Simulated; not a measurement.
# Li2GeS2: a trial structure relaxed

Where does Li2GeS2 go from the start given, LiCu2P2 type (I4/mmm, No. 139)?

Program: an electronic-structure code. Level of theory: DFT PBE, scalar-relativistic, plane waves, PAW. These are calculated values, not measurements.

## (1) The system as given

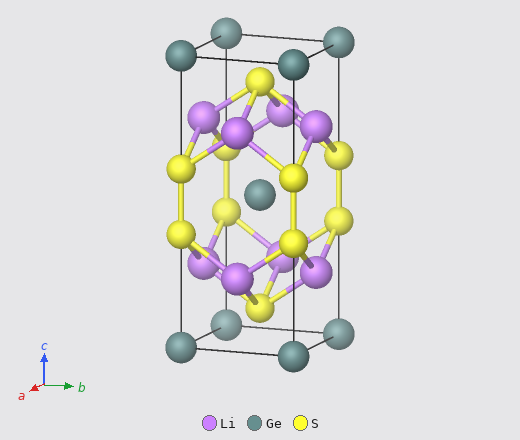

Start, viewed slightly off an axis; lithium purple, germanium teal, sulfur yellow. Atoms on the faces are drawn again on the opposite ones. The cell drawn here is the conventional one.

Structure file:

```
Li Ge S
1.0
    -2.03839    2.03839    5.00813
     2.03839   -2.03839    5.00813
     2.03839    2.03839   -5.00813
Li Ge S
2 1 2
Direct
  0.75000 0.25000 0.50000
  0.25000 0.75000 0.50000
  0.00000 0.00000 0.00000
  0.38800 0.38800 0.00000
  0.61200 0.61200 0.00000
```

## (2) Quick check of gap, pressure and forces

The input, input.yaml:

```yaml
crystal:
  lattice:
    - [-2.0383875865, 2.0383875865, 5.0081300364]
    - [2.0383875865, -2.0383875865, 5.0081300364]
    - [2.0383875865, 2.0383875865, -5.0081300364]
  atoms:
    - { symbol: Li, position: [0.75, 0.25, 0.5] }
    - { symbol: Li, position: [0.25, 0.75, 0.5] }
    - { symbol: Ge, position: [0.0, 0.0, 0.0] }
    - { symbol: S, position: [0.388, 0.388, 0.0] }
    - { symbol: S, position: [0.612, 0.612, 0.0] }
basis:
  ecutwfc: 420
kpoints:
  mp_grid: { grid: [6, 6, 6] }
hamiltonian:
  xc: pbe
scf:
  occupations: { method: gaussian, width: 0.1 }
  lower_state_search: "off"
output:
  forces: true
  stress: true
  eigenvalues: true
```

Started as:

```console
> dft run input.yaml --threads 1 --pin off --max-ram 2560MiB --backend cpu --events-out ev --progress --plain --runs-dir out
```

Log (excerpt; [...] marks lines left out):

```text
Warning: RAYON_NUM_THREADS=1 ignored (pool sized by the plan → 1); use --threads N
[...]
Pseudopotentials: kind: paw
Pseudopotential: Li, paw, valence charge 3, recommended cutoff 420 eV (normal), Li.paw
Pseudopotential: Ge, paw, valence charge 14, recommended cutoff 420 eV (normal), Ge.paw
Pseudopotential: S, paw, valence charge 6, recommended cutoff 420 eV (normal), S.paw
Functional definition: PBE
[...]
Crystal: 5 atoms, lattice volume = 83.236 Å³
Basis set: ecut = 420 eV, 1645 PW (Γ), FFT grids on a1+a3, a2+a3, a3, exchange–correlation on 60×60×80 points (8 copies of the dense FFT grid, shifted against one another)
Bands: 21, of which v1, the nominal top of the filled ones, is band 16 counted from 1 (15 counted from 0)
[...]
--- Forces (eV/Å), atoms counted from 1 ---
  atom   1  Li     0.00000000     0.00000000     0.00000000
  atom   2  Li     0.00000000     0.00000000     0.00000000
  atom   3  Ge     0.00000000     0.00000000     0.00000000
  atom   4  S     -0.00000000     0.00000000    -2.27953218
  atom   5  S      0.00000000     0.00000000     2.27953218
[...]
--- Stress (GPa, compression-positive) ---
       -0.754738      -0.000000       0.000000
       -0.000000      -0.754738       0.000000
        0.000000      -0.000000       7.585130
  P = ⅓ Tr σ = 2.0252 GPa (20.252 kbar)
--- Band table (eV; the first three rows and the last of 30) ---
  k-point 0: bands = ["-39.1802", "-39.1543", "-18.8034", "-18.7984", "-18.7344", "-18.7344", "-18.7155", "-8.3480", "-5.0375", "-0.8043", "0.7267", "2.6570", "2.6570", "4.1049", "4.1049", "5.3294", "9.1796", "9.3689", "9.3689", "9.5812", "12.6101"]
[...]
```

Run time: 1.8 s. Hardware: 1 thread of Intel Xeon 6975P-C (Granite Rapids), shared host; peak memory 0.39 GiB.

Read-out: pressure 2.0 GPa, largest force 2.28 eV/Å, gap on this mesh none (metal). With stress or forces this large, a rough relaxation on a coarse mesh goes ahead of the careful one.

## (3) A loose first relaxation

Changes to input.yaml since step 2:

```diff
@@ -24 +24,6 @@
   eigenvalues: true
+relax:
+  adjacent_minimum: "off"
+  f_tol: 0.04
+  max_steps: 70
+  cell: { stress_tol: 0.4 }
```

Started as:

```console
> dft run input.yaml --threads 1 --pin off --max-ram 2560MiB --backend cpu --events-out ev --progress --plain --runs-dir out
```

Log:

```text
Warning: RAYON_NUM_THREADS=1 ignored (pool sized by the plan → 1); use --threads N
basis.fft_grid_basis auto: the FFT boxes are laid along the combinations [[1, 0, 1], [0, 1, 1], [0, 0, 1]] of the cell's own vectors, 4.077, 4.077 and 5.779 Å long. The dense box has 30×30×40 points. Along the cell's own vectors, as sized, it would have 40×40×40, 1.78 times as many. Of the 16 symmetry operations that the crystal satisfies within crystal.symmetry.tolerance (time reversal apart; of a slab, those that keep its plane) the dense box along the cell's own vectors carries 16, and the one as laid loses 12 of those. basis.fft_grid_basis: typed keeps the cell's own vectors: state it where this run's energies or levels are differenced outside the engine with another run's, or held beside a run that keeps those vectors.
Engine: dft, x86_64-unknown-linux-gnu
Pseudopotentials: kind: paw
Pseudopotential: Li, paw, valence charge 3, recommended cutoff 420 eV (normal), Li.paw
Pseudopotential: Ge, paw, valence charge 14, recommended cutoff 420 eV (normal), Ge.paw
Pseudopotential: S, paw, valence charge 6, recommended cutoff 420 eV (normal), S.paw
Functional definition: PBE
  parameter kappa = 0.804
  parameter beta = 0.06672455060314922
  exchange = pbe_x(kappa = kappa, mu = beta*pi^2/3)
  correlation = pbe_c(beta = beta)
Crystal: 5 atoms, lattice volume = 83.236 Å³
Basis set: ecut = 420 eV, 1645 PW (Γ), FFT grids on a1+a3, a2+a3, a3, exchange–correlation on 60×60×80 points (8 copies of the dense FFT grid, shifted against one another)
Bands: 21, of which v1, the nominal top of the filled ones, is band 16 counted from 1 (15 counted from 0)
Symmetry: 16 space group operations
Space group: I4/mmm (ITA 139), of the structure as read, at distance tolerance 4.4e-5 Å
k-points: 30 of 216
Non-local potential: Li, projectors of the file, l = 0: 3, l = 1: 2, l = 2: 1
Non-local potential: Ge, projectors of the file, l = 0: 2, l = 1: 2, l = 2: 3, l = 3: 1
Non-local potential: S, projectors of the file, l = 0: 2, l = 1: 2, l = 2: 2
PAW form: soft (Blöchl's): semilocal exchange-correlation on the pseudo side does not see the compensation charge
PAW one-centre angular grid: Li, 110 points (default); XC on 64 Gauss nodes
PAW one-centre angular grid: Ge, 590 points (default); XC on 64 Gauss nodes
PAW one-centre angular grid: S, 110 points (default); XC on 64 Gauss nodes
Initial density: superposition of atomic densities (neutral atoms: chi_scale 0, normalization atom), corrected by the library's trained network
Initial wavefunctions: pseudopotential atomic-orbital guess
Functional: x = pbe(κ = 0.804, μ = 0.2195149727645171), c = pbe(β = 0.06672455060314922)
SCF iter   1: F=—  HF=-6509.917918 eV  |F-HF|=—  |Δ(HF+E_count)|=         —  Δρ=5.72e-3  dr2=5.04e-2  ethr=1.77e-3  ⟨swp⟩=6.9  Hψ=2993  notcnv=0
preconditioner: auto → Kerker (q_TF=auto, 2.326 Å⁻¹)  [metal: Δε(μ)=0.037 eV  Ē_g=8.983 eV  σ=0.100 eV  W_gap=0.21  n_scr=14 (ndim 8)  ℏωp=17.3 eV  f_vac=0.000  D(μ)=3.39/eV (n_scr^D=32)]
SCF iter   2: F=—  HF=-6509.911256 eV  |F-HF|=—  |Δ(HF+E_count)|=   6.66e-3  Δρ=3.27e-3  dr2=1.90e-2  ethr=1.58e-4  ⟨swp⟩=1.0  Hψ=870  notcnv=0
SCF iter   3: F=—  HF=-6509.907684 eV  |F-HF|=—  |Δ(HF+E_count)|=   3.57e-3  Δρ=7.68e-4  dr2=7.84e-4  ethr=5.93e-5  ⟨swp⟩=2.1  Hψ=752  notcnv=0
SCF iter   4: F=—  HF=-6509.907601 eV  |F-HF|=—  |Δ(HF+E_count)|=   8.32e-5  Δρ=3.51e-4  dr2=9.63e-5  ethr=2.45e-6  ⟨swp⟩=2.0  Hψ=1026  notcnv=0
SCF iter   5: F=—  HF=-6509.907524 eV  |F-HF|=—  |Δ(HF+E_count)|=   7.67e-5  Δρ=1.04e-4  dr2=1.34e-5  ethr=3.01e-7  ⟨swp⟩=2.0  Hψ=860  notcnv=0
SCF iter   6: F=—  HF=-6509.907529 eV  |F-HF|=—  |Δ(HF+E_count)|=   5.10e-6  Δρ=2.91e-5  dr2=9.56e-7  ethr=4.18e-8  ⟨swp⟩=2.9  Hψ=1040  notcnv=0
SCF iter   7: F=-6509.907529 eV  HF=-6509.907529 eV  |F-HF|=5.36e-9  |Δ(HF+E_count)|=   1.50e-7  Δρ=7.87e-6  dr2=8.46e-8  ethr=3.13e-10  ⟨swp⟩=4.2  Hψ=2494  notcnv=0
SCF 1 converged in 7 iterations: F = -6509.907529 eV  dr2 = 8.46e-8
relax step   1: F+E_penalty+E_count = -6509.90752925 eV  Δ(F+E_penalty+E_count) = +0.000e0 eV  max|allowed force component| = 2.280e0 eV/Å  Δτ_max = 0.0000 Å  P = +2.025 GPa  Ω = 83.236 Å³  (7 SCF iters, dr2 threshold 1.00e-7 eV, accepted)
Crystal: 5 atoms, lattice volume = 83.391 Å³
Basis set: ecut = 420 eV, 1653 PW (Γ), FFT grids on a1+a3, a2+a3, a3, exchange–correlation on 60×60×80 points (8 copies of the dense FFT grid, shifted against one another)
Initial density: handed on by an earlier stage of this run
Initial wavefunctions: those handed on with the density
iter 1 solved again at ethr=9.25e-4 eV; its pass at ethr=3.10e-3 eV (dr2=2.96e-1 eV) is discarded
SCF iter   1: F=—  HF=-6510.243403 eV  |F-HF|=—  |Δ(HF+E_count)|=         —  Δρ=1.19e-2  dr2=3.06e-1  ethr=9.25e-4  ⟨swp⟩=1.0  Hψ=3150  notcnv=0
preconditioner: auto → Kerker (q_TF=auto, 2.326 Å⁻¹)  [metal: Δε(μ)=0.030 eV  Ē_g=8.938 eV  σ=0.100 eV  W_gap=0.17  n_scr=14 (ndim 8)  ℏωp=17.3 eV  f_vac=0.000  D(μ)=1.92/eV (n_scr^D=10)]
SCF iter   2: F=—  HF=-6510.192738 eV  |F-HF|=—  |Δ(HF+E_count)|=   5.07e-2  Δρ=3.79e-3  dr2=2.98e-2  ethr=9.25e-4  ⟨swp⟩=2.0  Hψ=727  notcnv=0
preconditioner: auto → none  [insulator: Δε(μ)=0.133 eV  Ē_g=8.871 eV  σ=0.100 eV  W_gap=0.64  n_scr=14 (ndim 8)  ℏωp=17.3 eV  f_vac=0.000  D(μ)=1.98/eV (n_scr^D=10)  ε∞_Penn≈4.8]
SCF iter   3: F=—  HF=-6510.187009 eV  |F-HF|=—  |Δ(HF+E_count)|=   5.73e-3  Δρ=1.21e-3  dr2=2.73e-3  ethr=9.30e-5  ⟨swp⟩=2.1  Hψ=930  notcnv=0
SCF iter   4: F=—  HF=-6510.186488 eV  |F-HF|=—  |Δ(HF+E_count)|=   5.21e-4  Δρ=5.34e-4  dr2=3.56e-4  ethr=8.52e-6  ⟨swp⟩=2.0  Hψ=806  notcnv=0
SCF iter   5: F=—  HF=-6510.186528 eV  |F-HF|=—  |Δ(HF+E_count)|=   3.99e-5  Δρ=2.06e-4  dr2=3.65e-5  ethr=1.11e-6  ⟨swp⟩=2.0  Hψ=791  notcnv=0
SCF iter   6: F=—  HF=-6510.186534 eV  |F-HF|=—  |Δ(HF+E_count)|=   5.91e-6  Δρ=5.87e-5  dr2=3.63e-6  ethr=1.14e-7  ⟨swp⟩=2.4  Hψ=989  notcnv=0
SCF iter   7: F=-6510.186534 eV  HF=-6510.186534 eV  |F-HF|=5.69e-9  |Δ(HF+E_count)|=   6.71e-8  Δρ=6.83e-6  dr2=4.22e-8  ethr=1.56e-9  ⟨swp⟩=7.2  Hψ=2738  notcnv=0
SCF 2 converged in 7 iterations: F = -6510.186534 eV  dr2 = 4.22e-8
relax step   2: F+E_penalty+E_count = -6510.18653368 eV  Δ(F+E_penalty+E_count) = -2.790e-1 eV  max|allowed force component| = 2.046e0 eV/Å  Δτ_max = 0.0617 Å  P = +1.336 GPa  Ω = 83.391 Å³  energy of the carried Pulay correction = -9.366e-6 eV  (7 SCF iters, dr2 threshold 5.00e-7 eV, accepted)
Crystal: 5 atoms, lattice volume = 83.638 Å³
iter 1 solved again at ethr=1.72e-3 eV; its pass at ethr=3.10e-3 eV (dr2=5.52e-1 eV) is discarded
SCF iter   1: F=—  HF=-6510.977031 eV  |F-HF|=—  |Δ(HF+E_count)|=         —  Δρ=1.59e-2  dr2=5.52e-1  ethr=1.72e-3  ⟨swp⟩=1.0  Hψ=3920  notcnv=0
preconditioner: auto → none  [insulator: Δε(μ)=0.686 eV  Ē_g=8.925 eV  σ=0.100 eV  W_gap=1.00  n_scr=14 (ndim 8)  ℏωp=17.2 eV  f_vac=0.000  D(μ)=0.00/eV (n_scr^D=0)  ε∞_Penn≈4.7]
SCF iter   2: F=—  HF=-6510.848286 eV  |F-HF|=—  |Δ(HF+E_count)|=   1.29e-1  Δρ=5.49e-3  dr2=6.25e-2  ethr=1.72e-3  ⟨swp⟩=2.1  Hψ=788  notcnv=0
SCF iter   3: F=—  HF=-6510.833231 eV  |F-HF|=—  |Δ(HF+E_count)|=   1.51e-2  Δρ=8.88e-4  dr2=5.51e-4  ethr=1.95e-4  ⟨swp⟩=1.6  Hψ=891  notcnv=0  defer=13
SCF iter   4: F=—  HF=-6510.833632 eV  |F-HF|=—  |Δ(HF+E_count)|=   4.02e-4  Δρ=3.58e-4  dr2=1.35e-4  ethr=1.72e-6  ⟨swp⟩=2.0  Hψ=1026  notcnv=0  defer=13
SCF iter   5: F=—  HF=-6510.833619 eV  |F-HF|=—  |Δ(HF+E_count)|=   1.33e-5  Δρ=1.20e-4  dr2=1.42e-5  ethr=4.22e-7  ⟨swp⟩=2.0  Hψ=1026  notcnv=0  defer=13
SCF iter   6: F=—  HF=-6510.833624 eV  |F-HF|=—  |Δ(HF+E_count)|=   5.33e-6  Δρ=3.54e-5  dr2=6.29e-7  ethr=4.42e-8  ⟨swp⟩=2.0  Hψ=816  notcnv=0  defer=13
SCF iter   7: F=-6510.833626 eV  HF=-6510.833626 eV  |F-HF|=3.74e-8  |Δ(HF+E_count)|=   1.03e-6  Δρ=9.34e-6  dr2=4.85e-8  ethr=1.56e-9  ⟨swp⟩=8.0  Hψ=2720  notcnv=0
SCF 3 converged in 7 iterations: F = -6510.833626 eV  dr2 = 4.85e-8
relax step   3: F+E_penalty+E_count = -6510.83362555 eV  Δ(F+E_penalty+E_count) = -6.471e-1 eV  max|allowed force component| = 1.350e-1 eV/Å  Δτ_max = 0.1951 Å  P = +0.700 GPa  Ω = 83.638 Å³  energy of the carried Pulay correction = -2.423e-5 eV  (7 SCF iters, dr2 threshold 5.00e-7 eV, accepted)
[... from here on, the SCF cycles and remarks between the steps are left out ...]
relax step   4: F+E_penalty+E_count = -6510.93884841 eV  Δ(F+E_penalty+E_count) = -1.052e-1 eV  max|allowed force component| = 5.865e-1 eV/Å  Δτ_max = 0.0467 Å  P = +0.318 GPa  Ω = 85.007 Å³  energy of the carried Pulay correction = -1.059e-4 eV  (6 SCF iters, dr2 threshold 5.00e-7 eV, accepted)
relax step   5: F+E_penalty+E_count = -6511.09086156 eV  Δ(F+E_penalty+E_count) = -1.520e-1 eV  max|allowed force component| = 7.233e-1 eV/Å  Δτ_max = 0.0123 Å  P = -0.987 GPa  Ω = 87.461 Å³  energy of the carried Pulay correction = -2.489e-4 eV  (6 SCF iters, dr2 threshold 5.00e-7 eV, accepted)
relax step   6: F+E_penalty+E_count = -6511.29671254 eV  Δ(F+E_penalty+E_count) = -2.059e-1 eV  max|allowed force component| = 4.195e-1 eV/Å  Δτ_max = 0.0578 Å  P = -2.028 GPa  Ω = 88.511 Å³  energy of the carried Pulay correction = -3.089e-4 eV  (6 SCF iters, dr2 threshold 5.00e-7 eV, accepted)
relax step   7: F+E_penalty+E_count = -6511.47169997 eV  Δ(F+E_penalty+E_count) = -1.750e-1 eV  max|allowed force component| = 9.800e-3 eV/Å  Δτ_max = 0.0660 Å  P = -2.014 GPa  Ω = 87.124 Å³  energy of the carried Pulay correction = -2.295e-4 eV  (6 SCF iters, dr2 threshold 5.00e-7 eV, accepted)
relax step   8: F+E_penalty+E_count = -6511.52275860 eV  Δ(F+E_penalty+E_count) = -5.106e-2 eV  max|allowed force component| = 2.084e-3 eV/Å  Δτ_max = 0.0157 Å  P = -0.206 GPa  Ω = 83.593 Å³  energy of the carried Pulay correction = -2.157e-5 eV  (6 SCF iters, dr2 threshold 5.00e-7 eV, accepted)
relax step   9: F+E_penalty+E_count = -6511.54908274 eV  Δ(F+E_penalty+E_count) = -2.632e-2 eV  max|allowed force component| = 2.478e-3 eV/Å  Δτ_max = 0.0000 Å  P = +0.256 GPa  Ω = 83.593 Å³  stress off target by 1.10e0 GPa  SCF on the basis re-selected at this cell (its energy is not comparable with the rows above)  (8 SCF iters)
relax step  10: F+E_penalty+E_count = -6511.55233846 eV  Δ(F+E_penalty+E_count) = -3.256e-3 eV  max|allowed force component| = 4.978e-2 eV/Å  Δτ_max = 0.0014 Å  P = -0.118 GPa  Ω = 84.162 Å³  energy of the carried Pulay correction = -3.107e-5 eV  (5 SCF iters, dr2 threshold 5.00e-7 eV, accepted)
relax step  11: F+E_penalty+E_count = -6511.55262792 eV  Δ(F+E_penalty+E_count) = -2.895e-4 eV  max|allowed force component| = 3.198e-2 eV/Å  Δτ_max = 0.0072 Å  P = +0.001 GPa  Ω = 83.911 Å³  energy of the carried Pulay correction = -1.684e-5 eV  (4 SCF iters, dr2 threshold 1.55e-7 eV, accepted)
Basis set: ecut = 420 eV, 1641 PW (Γ), FFT grids on a1+a3, a2+a3, a3, exchange–correlation on 50×50×96 points (8 copies of the dense FFT grid, shifted against one another)
iter 1 solved again at ethr=2.17e-7 eV; its pass at ethr=3.10e-3 eV (dr2=6.93e-5 eV) is discarded
SCF iter   1: F=—  HF=-6511.551940 eV  |F-HF|=—  |Δ(HF+E_count)|=         —  Δρ=2.68e-4  dr2=1.39e-6  ethr=2.17e-7  ⟨swp⟩=3.0  Hψ=4373  notcnv=0
preconditioner: auto → Resta (q_TF=auto, 2.323 Å⁻¹)  ε∞=4.9  [insulator: Δε(μ)=0.714 eV  Ē_g=8.730 eV  σ=0.100 eV  W_gap=1.00  n_scr=20 (ndim 8)  ℏωp=17.2 eV  f_vac=0.000  D(μ)=0.00/eV (n_scr^D=0)  ε∞_Penn≈4.9]
SCF iter   2: F=—  HF=-6511.552438 eV  |F-HF|=—  |Δ(HF+E_count)|=   4.98e-4  Δρ=1.36e-4  dr2=3.52e-7  ethr=4.34e-9  ⟨swp⟩=2.1  Hψ=951  notcnv=0
SCF iter   3: F=—  HF=-6511.552644 eV  |F-HF|=—  |Δ(HF+E_count)|=   2.05e-4  Δρ=8.20e-6  dr2=1.21e-8  ethr=1.10e-9  ⟨swp⟩=2.0  Hψ=838  notcnv=0
SCF iter   4: F=-6511.552645 eV  HF=-6511.552645 eV  |F-HF|=1.02e-9  |Δ(HF+E_count)|=   6.40e-7  Δρ=1.02e-6  dr2=9.38e-10  ethr=1.00e-11  ⟨swp⟩=4.1  Hψ=2027  notcnv=0
SCF 12 converged in 4 iterations: F = -6511.552645 eV  dr2 = 9.38e-10
relax step  12: F+E_penalty+E_count = -6511.55264453 eV  Δ(F+E_penalty+E_count) = -1.661e-5 eV  max|allowed force component| = 3.196e-2 eV/Å  Δτ_max = 0.0000 Å  P = +0.000 GPa  Ω = 83.911 Å³  stress off target by 1.91e-2 GPa  SCF on the basis re-selected at this cell (its energy is not comparable with the rows above)  (4 SCF iters)
basis re-selected at this cell: Δ(F+E_penalty+E_count) = -1.661e-5 eV, ΔP = -0.000 GPa vs the last step (what re-selecting the basis moved, of the pressure what is left beyond the Pulay correction that the steps carried, after the strain that the cell walked since its last selection, with what the two solves' SCF thresholds leave and, on support functions, any second-order correction that the steps lacked; it is no measure of the basis error at this ecutwfc). The dense FFT grid was sized anew with the basis: this SCF ran on 25×25×48 points, the steps before it on 25×25×45, so part of this shift can come from that change (see relax.cell in the input reference). This SCF's stress stands 1.91e-2 GPa from its target on what of the cell is left free (relax.cell.stress_tol is 4.00e-1 GPa) and its largest allowed force component is 3.20e-2 eV/Å (relax.f_tol is 4.00e-2 eV/Å): within both
SCF converged after 4 iterations
Free energy (F): -6511.552645 eV
Harris-Foulkes:  -6511.552645 eV  (|F-HF|=1.02e-9)
Internal energy: -6511.552645 eV  (E = F + TS)
E sigma→0 (E₀):  -6511.552645 eV
Fermi energy:    5.643303 eV
--- Per-component energies (eV) ---
  E_band       = -339.247897
  E_kinetic    = 366.358878
  E_local      = -3018.331879  (includes V_loc(G=0)·N_el)
  E_nonlocal   = 402.277977
  E_hartree    = 1255.951277
  E_xc         = -291.430158
  E_vxc        = -267.011266  (∫ρ·V_xc dr)
  E_paw        = -3255.119989  (= ΣΔE_a)
  E_vpaw       = -334.443995  (= ΣTr[D̂ρ^β])
  E_aug_tail   = 0.000343  (compensation charges beyond the density's cutoff)
  E_ewald      = -1971.259093
  E_smearing   = -0.000000  (= −TS)
  E_closure    = 0.000000  (closes the sum)
  Σ components = -6511.552645   (vs F -6511.552645, Δ=0.00e0)
--- Forces (eV/Å), atoms counted from 1 ---
  atom   1  Li     0.00000000     0.00000000     0.00000000
  atom   2  Li     0.00000000     0.00000000     0.00000000
  atom   3  Ge    -0.00000000     0.00000000     0.00000000
  atom   4  S     -0.00000000     0.00000000    -0.03195623
  atom   5  S     -0.00000000    -0.00000000     0.03195623
  max |Σ_I F_I| component: 1.39e-17 eV/Å
--- Stress (GPa, compression-positive) ---
        0.009757      -0.000000       0.000000
       -0.000000       0.009757       0.000000
        0.000000      -0.000000      -0.019147
  P = ⅓ Tr σ = 0.0001 GPa (0.001 kbar)
--- Band table (eV; the first three rows and the last of 30) ---
  k-point 0: bands = ["-39.2712", "-39.1975", "-19.5886", "-19.5862", "-19.5760", "-19.5760", "-19.5720", "-7.1673", "-5.9924", "-1.7311", "3.1390", "4.1024", "4.1024", "4.3504", "4.3504", "4.5647", "7.2090", "9.6666", "9.6666", "10.6168", "12.3171"]
  k-point 1: bands = ["-39.2616", "-39.2062", "-19.5846", "-19.5846", "-19.5769", "-19.5768", "-19.5737", "-6.8343", "-5.8154", "-1.8188", "2.1484", "2.8942", "3.1940", "3.9059", "5.2747", "5.2838", "8.2048", "8.4055", "8.9693", "11.9326", "11.9450"]
  k-point 2: bands = ["-39.2422", "-39.2237", "-19.5817", "-19.5785", "-19.5783", "-19.5776", "-19.5764", "-6.1286", "-5.4918", "-1.7730", "1.9569", "2.2072", "2.4551", "3.1852", "3.3194", "4.9135", "7.6001", "8.0727", "8.1378", "10.5708", "11.6602"]
  k-point 29: bands = ["-39.2712", "-39.1975", "-19.5886", "-19.5862", "-19.5760", "-19.5760", "-19.5720", "-7.0093", "-6.2561", "-1.5377", "3.6125", "3.6138", "3.6138", "4.2763", "5.1196", "5.1196", "6.7305", "8.9897", "8.9897", "10.0912", "10.9117"]
--- Relaxed structure (10 steps of the walk, 10 accepted, 2 SCFs on fresh bases) ---
  F+E_penalty+E_count = -6511.55264453 eV   max|allowed force component| = 3.196e-2 eV/Å   (the final SCF, on the basis selected at the relaxed cell)
  cell:  # Å, volume = 83.9112 Å³
    - [-1.8361452960680789, 1.8361452960680789, 6.222226246632792]
    - [1.8361452960680789, -1.8361452960680789, 6.222226246632792]
    - [1.8361452960680789, 1.8361452960680789, -6.222226246632792]
  atoms:
    - { symbol: Li, position: [0.75, 0.25, 0.5] }
    - { symbol: Li, position: [0.25, 0.75, 0.5] }
    - { symbol: Ge, position: [1.905098120161989e-19, 1.9050981201619888e-19, -1.265555628196306e-34] }
    - { symbol: S, position: [0.37341375667149923, 0.37341375667149923, 1.7684715555115878e-34] }
    - { symbol: S, position: [0.6265862433285011, 0.6265862433285011, 1.1968364227920164e-34] }
```

Wall time 23 s (1 thread of Intel Xeon 6975P-C (Granite Rapids), shared host); peak memory 0.41 GiB.

Relaxation path:

```
step  energy from step 1 (eV/cell)  largest force component (eV/Å)  pressure (GPa)  volume (Å³)
   1                        0.0000                          2.2795            2.03        83.24
   2                       -0.2790                          2.0456            1.34        83.39
   3                       -0.9261                          0.1350            0.70        83.64
   4                       -1.0313                          0.5865            0.32        85.01
   5                       -1.1833                          0.7233           -0.99        87.46
   6                       -1.3892                          0.4195           -2.03        88.51
   7                       -1.5642                          0.0098           -2.01        87.12
   8                       -1.6152                          0.0021           -0.21        83.59
   9                       -1.6416                          0.0025            0.26        83.59
  10                       -1.6448                          0.0498           -0.12        84.16
  11                       -1.6451                          0.0320            0.00        83.91
  12                       -1.6451                          0.0320            0.00        83.91
```

Step 1 is the start. Steps 9, 12 each repeat the geometry before them on a plane-wave basis chosen anew, so the energy can jump there without any move.

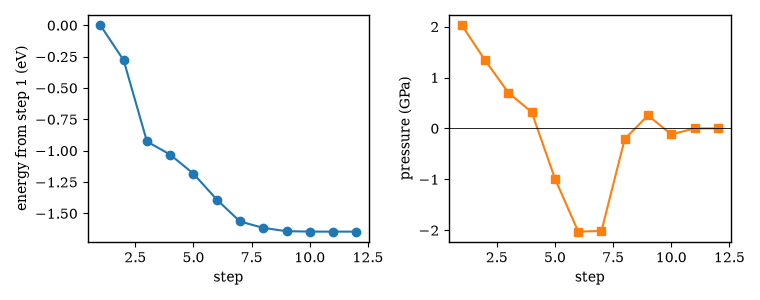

Energy and pressure along the relaxation.

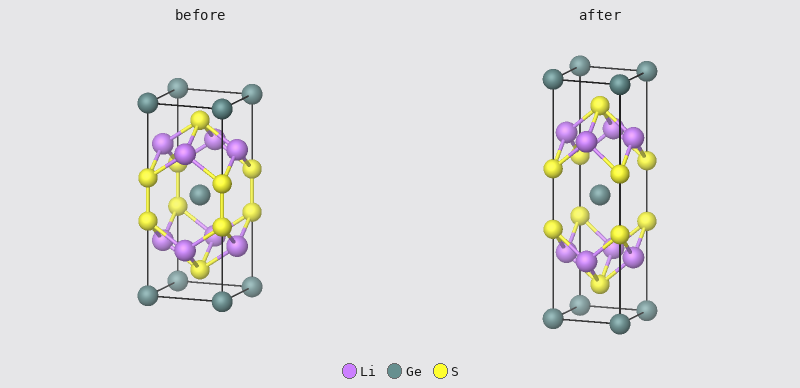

Before and after, at one scale.

Lengths and angles in the start's conventional setting:

|  | before | after | change |
| --- | --- | --- | --- |
| a (Å) | 4.077 | 3.672 | -9.9 % |
| b (Å) | 4.077 | 3.672 | -9.9 % |
| c (Å) | 10.016 | 12.444 | +24.2 % |
| volume (Å³/atom) | 16.65 | 16.78 | +0.8 % |
| shortest distance (Å) | 2.244 | 2.394 | +6.7 % |
| space group (0.01 Å) | I4/mmm | I4/mmm | same |

Forces and stress were held to the start's 16 operations: a distortion of lower symmetry was not tested.

[end of part 1 of 2]
